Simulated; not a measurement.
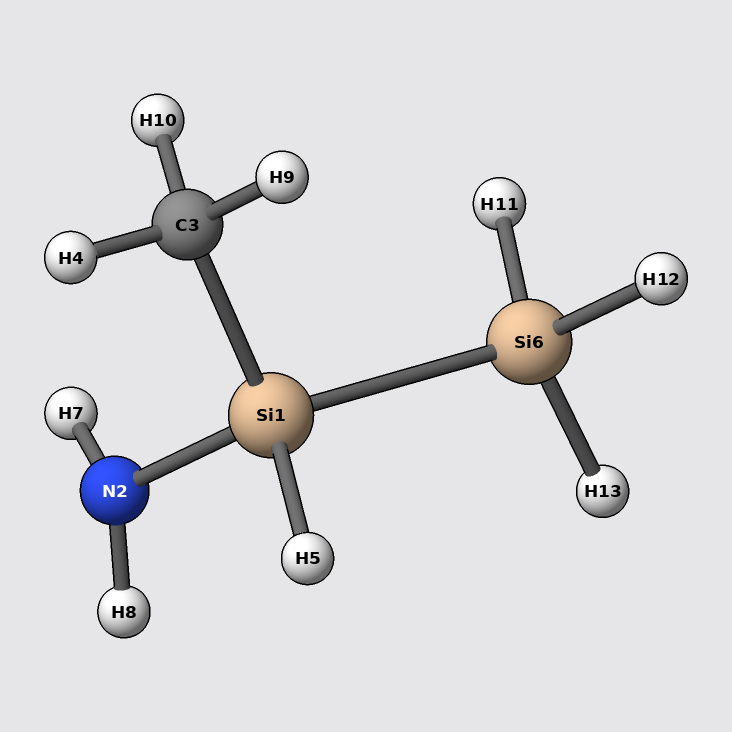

The questions are on Mulliken charges. The geometry was computed by an optimisation with PBE0-D4/def2-TZVP. Method: RKS PBE0-D4/def2-TZVP.

Give the Mulliken charges atom by atom.

```
atom  value (e)
 Si1       0.33
  N2      −0.62
  C3      −0.48
  H4       0.15
  H5      −0.03
 Si6      −0.02
  H7       0.24
  H8       0.24
  H9       0.14
 H10       0.14
 H11      −0.03
 H12      −0.02
 H13      −0.02
```

Mulliken values depend strongly on the basis set and can even reverse the polarity of a bond.

Cost: the PBE0-D4/def2-TZVP run behind this (13 atoms in its input) took 60 s of wall time on 4 threads of Arm Neoverse V2. The host was shared, so the time is rough. The program was a development build.
